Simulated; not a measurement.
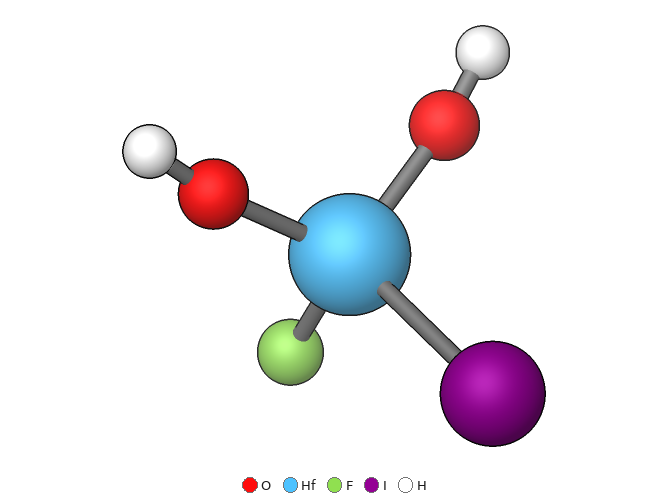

The structure as it stands in the input.

The calculation was set up as follows.

```yaml
crystal:
  periodic: [false, false, false]
  atoms:
    - {symbol: O, position_ang: [0.257314, 1.128221, 1.236274]}
    - {symbol: Hf, position_ang: [-0.059524, -0.397258, 0.149676]}
    - {symbol: O, position_ang: [0.406017, -0.066339, -1.661942]}
    - {symbol: F, position_ang: [1.021429, -1.827346, 0.794623]}
    - {symbol: I, position_ang: [-2.708862, -1.094009, 0.300909]}
    - {symbol: H, position_ang: [0.464920, 1.955806, 1.657432]}
    - {symbol: H, position_ang: [0.680006, 0.232725, -2.522673]}
basis:
  gaussian: {orbitals: def2-SVP}
hamiltonian: {xc: {name: BLYP}}
md: {timestep: 1 fs, n_steps: 50, ensemble: nve, temperature: 1000, initial_velocities: maxwell_boltzmann, seed: 735}
```

Command:

```sh
dft run in.yaml --threads 4 --pin off --events-out ev --progress --plain --max-ram 10444MiB
```

What the program printed (its end):

```
mean field -16250.49574830 eV, -597.1947037683 hartree, gradient 9.4e-6 eV, S^2 0.000000; 1 other end points of the search recorded, 0 dependent functions left out
the calculation of the forces begins
reference -16250.49615472 eV, -597.1947187041 hartree; 32, 32 occupied and 78, 78 virtual orbitals, 1180 factors
md step    50: t =    50.00 fs  T =   574.7 K  F+E_penalty+E_count = -16250.49574830 eV  E_kin = 0.371426 eV  conserved = -16250.12432228 eV  (51 SCF iters)
Total energy: -16250.49615472 eV, -597.1947187041 hartree
Atom 0 at     0.540587     1.242528     1.086011 Å, force    -0.175624     0.030880     0.587506 eV/Å
Atom 1 at     0.001747    -0.344213     0.164176 Å, force    -1.645176    -1.071737     0.267546 eV/Å
Atom 2 at     0.652301    -0.018534    -1.577952 Å, force     0.020270     0.246760    -1.234340 eV/Å
Atom 3 at     0.905260    -1.949712     0.681619 Å, force     0.367818    -0.170884     0.308061 eV/Å
Atom 4 at    -2.848703    -1.173404     0.310226 Å, force     1.036437     0.498387    -0.082371 eV/Å
Atom 5 at     0.978407     2.091650     1.012562 Å, force     0.304243     0.587478     0.103959 eV/Å
Atom 6 at     0.707301     0.433049    -2.436557 Å, force     0.092031    -0.120885     0.049638 eV/Å
Dipole moment:     0.588854     0.846101    -0.389802 e Å
```

Self-consistency was reached.

Timing: the run behind this (7 atoms in its input) took 34 s of wall time on 4 threads of Intel Xeon 6975P-C. The host was shared with other jobs. The program was a development build.
